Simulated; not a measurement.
# RhTe: single-point calculation

The run: single-point calculation of RhTe (2 atoms in the cell). Method and program: DFT, r2SCAN, plane waves, PAW.

The structure was built on a prototype by a generator; it need not be a known phase.

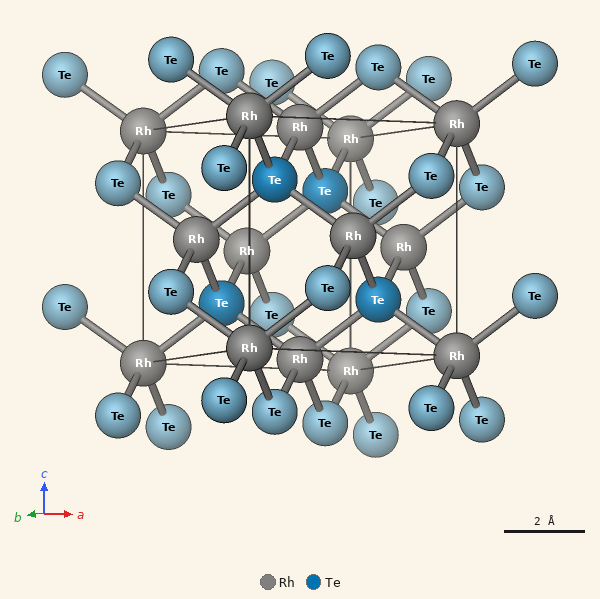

*The structure as given in the input (ball-and-stick view of the cell 4 times as large as that of the calculation, set on its symmetry axes, seen at an oblique angle; neighbours outside the cell are drawn fainter). An atom can appear more than once, as a periodic image.*

Near neighbours in the periodic cell (some may lie outside the picture): Rh has 4 Te at 2.54 Å; Te has 4 Rh at 2.54 Å.

Input file
```yaml
crystal:
  lattice:
    - [0.0, 2.9354142222, 2.9354142222]
    - [2.9354142222, 0.0, 2.9354142222]
    - [2.9354142222, 2.9354142222, 0.0]
  atoms:
    - { symbol: Rh, position: [0.0, 0.0, 0.0], spin: 2.0 }
    - { symbol: Te, position: [0.25, 0.25, 0.25] }
basis:
  ecutwfc: 500
  ecutrho_ratio: 4
kpoints:
  mp_grid: { grid: [10, 10, 10] }
hamiltonian:
  xc: r2scan
scf:
  occupations: { method: gaussian, width: 0.05 }
  max_iter: 75
output:
  forces: true
  stress: true
```

Run on 2 threads of Arm Neoverse V2, 24 GiB of memory available, shared host.

Launch command:
```bash
dft run input.yaml --threads 2 --pin off --max-ram 2662MiB --backend cpu --events-out ev --progress --plain --runs-dir out
```

What the program printed
```
Error: inconsistent input (magnetization.spin_polarized): false but per-atom `spin:`, `per_species`, `initial_magnetization`, `magnetic_field`, or `spin_locking` is set
```

What the run reported

- outcome: refused by the program
- space group (tolerance 0.01 Å): F-43m (216)

This input holds a deliberate fault: a moment without spin polarisation (`magnetization` and `crystal.atoms[0].spin`). The program refused the input: “inconsistent input (magnetization.spin_polarized): false but per-atom `spin:`, `per_species`, `initial_magnetization`, `magnetic_field`, or `spin_locking` is set”

Time and hardware: the run behind this (2 atoms in its input) lasted 0.02 s of wall time on 2 threads of Arm Neoverse V2. The machine was shared, and the program was a development build.
